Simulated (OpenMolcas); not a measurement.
**How basis sets differ on SiSbH5 (SbH2(SiH3))**

SiSbH5: 7 atoms, total charge 0, spin state singlet. SMILES: `[H][Sb]([H])[SiH3]`. Geometry: a GFN2-xTB relaxation, a rough one for these elements and not checked as a minimum.

Quantity: the dipole moment, in D. The values are calculated.

```tsv
level	kind	program	value (D)	CPU time
HF/STO-3G	Hartree–Fock	OpenMolcas	0.88	2.3 s
HF/3-21G	Hartree–Fock	OpenMolcas	0.24	2.6 s
HF/def2-SVP (core potential)	Hartree–Fock	OpenMolcas	0.11	4.1 s
HF/ANO-RCC-VDZP (DKH2, RICD fitting)	Hartree–Fock	OpenMolcas	0.17	9.9 s
```

All-electron rows without a relativistic Hamiltonian named are non-relativistic, while core potentials hold scalar relativity, so basis and relativity change together. The values span 0.11 to 0.88 D. Magnitudes only: a small dipole may point the other way at some levels. Sets without polarisation functions give poor dipoles. CPU times are rough (shared hosts): they show what a rung costs within a factor of a few.

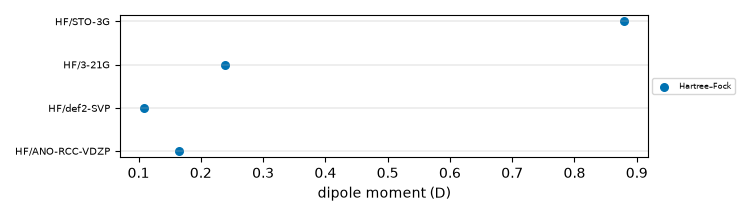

The values of the table, level by level.

Hardware used for the timed runs behind this: one thread of Arm Neoverse V2. The machines were shared with other jobs.
